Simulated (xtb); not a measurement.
# Single-point calculation of C4H9SeSi (charge +1)

C4H9SeSi, charge +1, SMILES C#CC[Se+](C)[SiH3], computed with GFN1-xTB (xtb 6.7.1).

The geometry comes from this level: GFN2-xTB.

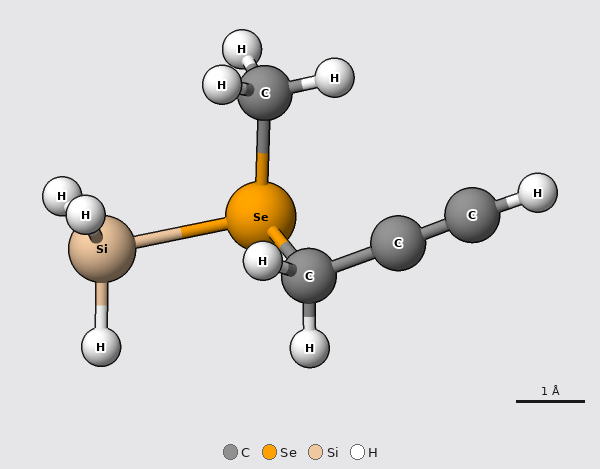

The structure as given in the input (ball-and-stick view, seen at a tilt). Bond lengths as drawn: C–C 1.20 to 1.44 Å, C–H 1.05 to 1.09 Å, C–Se 1.94 to 1.99 Å, H–Si 1.46 to 1.47 Å and Se–Si 2.42 Å.

Input (coord):
```
$coord
      4.391874691720     -3.766602111604      2.175773968110  c
      2.394320794423     -2.699247001893      2.191420900422  c
      0.009750986803     -1.395430462207      2.187169016642  c
     -1.213941165198     -0.977536427008     -1.351721096945  se
      1.585140067859      1.019242682578     -2.625906730996  c
     -4.318893468787      2.311607481948     -0.673328315465  si
      6.132010096321     -4.720743729189      2.236112923270  h
     -1.431599820233     -2.498765957331      3.174343046885  h
      0.182755413513      0.486869038749      3.022692525384  h
      3.297515395688     -0.102895587486     -2.398572678204  h
      1.260825270350      1.387247948088     -4.623063785807  h
      1.744576260993      2.786117711842     -1.584648739066  h
     -2.832170337499      4.236388026186      0.649612252601  h
     -6.176739913691      0.994506167607      0.880820243949  h
     -5.025424272262      2.939223322459     -3.260760222564  h
$end
```

File .CHRG:
```
1
```

File .UHF:
```
0
```

File xcontrol:
```
$scc
   broydamp=0.2
$end
```

Hardware: 1 thread of Intel Xeon (Sapphire Rapids), 16 GiB of memory available, shared host.

Launched with:
```bash
xtb coord -I xcontrol --gfn 1 > run.log
```

Log:
```
* xtb version 6.7.1
   ID    Z sym.   atoms
    1    6 c      1-3, 5
    2   34 se     4
    3   14 si     6
    4    1 h      7-15

           -------------------------------------------------
          |                Calculation Setup                |
           -------------------------------------------------

          program call               : xtb coord -I xcontrol --gfn 1
          coordinate file            : coord
          omp threads                :                     1

           -------------------------------------------------
          |                 G F N 1 - x T B                 |
           -------------------------------------------------

      * Hamiltonian:
        H0-scaling (s, p, d)           1.850000    2.250000    2.000000
        zeta-weighting                 0.000000
      * Dispersion:
        s8                             2.400000
        a1                             0.630000
        a2                             5.000000
        s9                             0.000000
      * Repulsion:
        kExp                           1.500000
        rExp                           1.000000
      * Coulomb:
        alpha                          2.000000
        third order                    atomic
        anisotropic                    false
      * Halogen bond correction:
        rad-scale                      1.300000
        damping                        0.440000

          ...................................................
          :                      SETUP                      :
          :.................................................:
          :  # basis functions                  54          :
          :  # atomic orbitals                  52          :
          :  # shells                           32          :
          :  # electrons                        34          :
          :  # halogen bonds                     0          :
          :  max. iterations                   250          :
          :  Hamiltonian                  GFN1-xTB          :
          :  restarted?                      false          :
          :  GBSA solvation                  false          :
          :  PC potential                    false          :
          :  electronic temp.          300.0000000     K    :
          :  accuracy                    1.0000000          :
          :  -> integral cutoff          0.2500000E+02      :
          :  -> integral neglect         0.1000000E-07      :
          :  -> SCF convergence          0.1000000E-05 Eh   :
          :  -> wf. convergence          0.2000000E-04 e    :
          :  Broyden damping             0.2000000          :
          :  net charge                          1          :
          :  unpaired electrons                  0          :
          ...................................................

 iter      E             dE          RMSdq      gap      omega  full diag
   1    -18.2179560 -0.182180E+02  0.749E+00    4.75       0.0  T
   2    -18.2510716 -0.331156E-01  0.588E+00    4.35       1.0  T
   3    -18.2553954 -0.432380E-02  0.148E+00    3.65       1.0  T
   4    -18.2630416 -0.764611E-02  0.785E-01    3.82       1.0  T
   5    -18.2674925 -0.445092E-02  0.227E-01    4.04       1.0  T
   6    -18.2677716 -0.279140E-03  0.368E-02    4.06       1.0  T
   7    -18.2677853 -0.136957E-04  0.853E-03    4.05       3.0  T
   8    -18.2677859 -0.605837E-06  0.397E-03    4.05       6.5  T
   9    -18.2677860 -0.785661E-07  0.987E-04    4.05      26.1  T
  10    -18.2677860 -0.152113E-07  0.474E-04    4.05      54.4  T
  11    -18.2677860 -0.282490E-08  0.182E-04    4.05     141.5  T
  12    -18.2677860 -0.288356E-09  0.552E-05    4.05     467.7  T

   *** convergence criteria satisfied after 12 iterations ***

         #    Occupation            Energy/Eh            Energy/eV
      -------------------------------------------------------------
         1        2.0000           -1.1499845             -31.2927
       ...           ...                  ...                  ...
        11        2.0000           -0.6858270             -18.6623
        12        2.0000           -0.6761826             -18.3999
        13        2.0000           -0.6521943             -17.7471
        14        2.0000           -0.6515783             -17.7303
        15        2.0000           -0.6327400             -17.2177
        16        2.0000           -0.6030618             -16.4101
        17        2.0000           -0.6013741             -16.3642 (HOMO)
        18                         -0.4526437             -12.3171 (LUMO)
        19                         -0.4287676             -11.6674
        20                         -0.4190732             -11.4036
        21                         -0.3764045             -10.2425
        22                         -0.3751352             -10.2079
       ...                                ...                  ...
        52                          1.3029899              35.4562
      -------------------------------------------------------------
                  HL-Gap            0.1487304 Eh            4.0472 eV
             Fermi-level           -0.5270089 Eh          -14.3406 eV

 SCC (total)                   0 d,  0 h,  0 min,  0.015 sec
 SCC setup                      ...        0 min,  0.000 sec (  0.631%)
 Dispersion                     ...        0 min,  0.000 sec (  0.327%)
 classical contributions        ...        0 min,  0.000 sec (  0.276%)
 integral evaluation            ...        0 min,  0.004 sec ( 23.425%)
 iterations                     ...        0 min,  0.004 sec ( 27.896%)
 molecular gradient             ...        0 min,  0.007 sec ( 46.307%)
 printout                       ...        0 min,  0.000 sec (  1.091%)

         :::::::::::::::::::::::::::::::::::::::::::::::::::::
         ::                     SUMMARY                     ::
         :::::::::::::::::::::::::::::::::::::::::::::::::::::
         :: total energy             -17.999270859745 Eh    ::
         :: gradient norm              0.021428211161 Eh/a0 ::
         :: HOMO-LUMO gap              4.047159769661 eV    ::
         ::.................................................::
         :: SCC energy               -18.267786008025 Eh    ::
         :: -> electrostatic           0.102817596285 Eh    ::
         :: repulsion energy           0.275353839921 Eh    ::
         :: dispersion energy         -0.006838691642 Eh    ::
         :: halogen bond corr.         0.000000000000 Eh    ::
         :: add. restraining           0.000000000000 Eh    ::
         :: total charge               1.000000000000 e     ::
         :::::::::::::::::::::::::::::::::::::::::::::::::::::

           -------------------------------------------------
          |                Property Printout                |
           -------------------------------------------------

    * Orbital Energies and Occupations

         #    Occupation            Energy/Eh            Energy/eV
      -------------------------------------------------------------
         1        2.0000           -1.1499845             -31.2927
       ...           ...                  ...                  ...
         5        2.0000           -0.7826034             -21.2957
         6        2.0000           -0.7317240             -19.9112
         7        2.0000           -0.7278960             -19.8071
         8        2.0000           -0.7215819             -19.6352
         9        2.0000           -0.7118673             -19.3709
        10        2.0000           -0.6883922             -18.7321
        11        2.0000           -0.6858270             -18.6623
        12        2.0000           -0.6761826             -18.3999
        13        2.0000           -0.6521943             -17.7471
        14        2.0000           -0.6515783             -17.7303
        15        2.0000           -0.6327400             -17.2177
        16        2.0000           -0.6030618             -16.4101
        17        2.0000           -0.6013741             -16.3642 (HOMO)
        18                         -0.4526437             -12.3171 (LUMO)
        19                         -0.4287676             -11.6674
        20                         -0.4190732             -11.4036
        21                         -0.3764045             -10.2425
        22                         -0.3751352             -10.2079
        23                         -0.3407083              -9.2711
        24                         -0.3363934              -9.1537
        25                         -0.3079125              -8.3787
        26                         -0.3065400              -8.3414
        27                         -0.2868513              -7.8056
        28                         -0.2789208              -7.5898
       ...                                ...                  ...
        52                          1.3029899              35.4562
      -------------------------------------------------------------
                  HL-Gap            0.1487304 Eh            4.0472 eV
             Fermi-level           -0.5270089 Eh          -14.3406 eV

  Mulliken/CM5 charges         n(s)   n(p)   n(d)
     1c    -0.02127 -0.07480   1.101  2.921  0.000
     2c    -0.04163 -0.05354   1.085  2.957  0.000
     3c     0.01756 -0.08136   1.056  2.927  0.000
     4se    0.21629  0.23499   1.941  3.896 -0.054
     5c    -0.04749 -0.19551   1.040  3.008  0.000
     6si    0.44348  0.15480   1.397  1.660  0.499
     7h     0.10300  0.15847   0.897  0.000  0.000
     8h     0.08427  0.13993   0.916  0.000  0.000
     9h     0.06901  0.12533   0.931  0.000  0.000
    10h     0.08007  0.13309   0.920  0.000  0.000
    11h     0.08342  0.13562   0.917  0.000  0.000
    12h     0.06749  0.12039   0.933  0.000  0.000
    13h    -0.02813  0.05665   1.028  0.000  0.000
    14h    -0.01420  0.07168   1.014  0.000  0.000
    15h    -0.01186  0.07427   1.012  0.000  0.000

Wiberg/Mayer (AO) data.
largest (>0.10) Wiberg bond orders for each atom

 ---------------------------------------------------------------------------
     #   Z sym  total        # sym  WBO       # sym  WBO       # sym  WBO
 ---------------------------------------------------------------------------
     1   6 c    3.967 --     2 c    2.871     7 h    0.973
     2   6 c    3.981 --     1 c    2.871     3 c    1.087
     3   6 c    3.951 --     2 c    1.087     9 h    0.966     8 h    0.961
                             4 se   0.840
     4  34 se   2.613 --     5 c    0.911     3 c    0.840     6 si   0.790
     5   6 c    3.948 --    12 h    0.990    10 h    0.986    11 h    0.984
                             4 se   0.911
     6  14 si   3.656 --    13 h    0.915    14 h    0.913    15 h    0.913
                             4 se   0.790
     7   1 h    0.985 --     1 c    0.973
     8   1 h    1.000 --     3 c    0.961
     9   1 h    1.000 --     3 c    0.966
    10   1 h    1.002 --     5 c    0.986
    11   1 h    0.995 --     5 c    0.984
    12   1 h    0.994 --     5 c    0.990
    13   1 h    0.992 --     6 si   0.915
    14   1 h    0.992 --     6 si   0.913
    15   1 h    0.992 --     6 si   0.913
 ---------------------------------------------------------------------------

Topologies differ in total number of bonds
Writing topology from bond orders to xtbtopo.mol

 dipole moment from electron density (au)
     X       Y       Z
  -1.3948   0.5166  -0.5198  total (Debye):    4.005

           -------------------------------------------------
          | TOTAL ENERGY              -17.999270859745 Eh   |
          | GRADIENT NORM               0.021428211161 Eh/α |
          | HOMO-LUMO GAP               4.047159769661 eV   |
           -------------------------------------------------

------------------------------------------------------------------------
------------------------------------------------------------------------
 total:
 *  cpu-time:     0 d,  0 h,  0 min,  0.022 sec
 * ratio c/w:     1.000 speedup
 SCF:
 *  cpu-time:     0 d,  0 h,  0 min,  0.015 sec
 * ratio c/w:     1.000 speedup
```

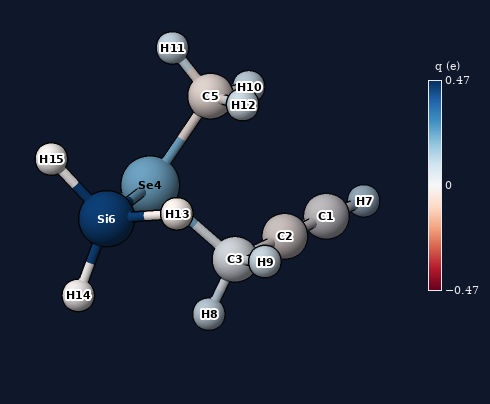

Mulliken charges, as the colour of each atom (ball-and-stick view, seen at a tilt; atoms are numbered from 1 in the order of the input). By element: C −0.05 to +0.02, Se +0.22, Si +0.44 and H −0.03 to +0.10 e.

Key numbers:

```csv
quantity,value
outcome,converged
electrons treated,34
total energy,−17.999271 hartree
dispersion energy,−0.006839 hartree
basis functions,54
HOMO,−16.36 eV
LUMO,−12.32 eV
peak memory,0.071 GiB
```

Remarks:

Settings noted for this run: method = gfn1-xtb; task = energy; x = {"broyden_damping": 0.2}.
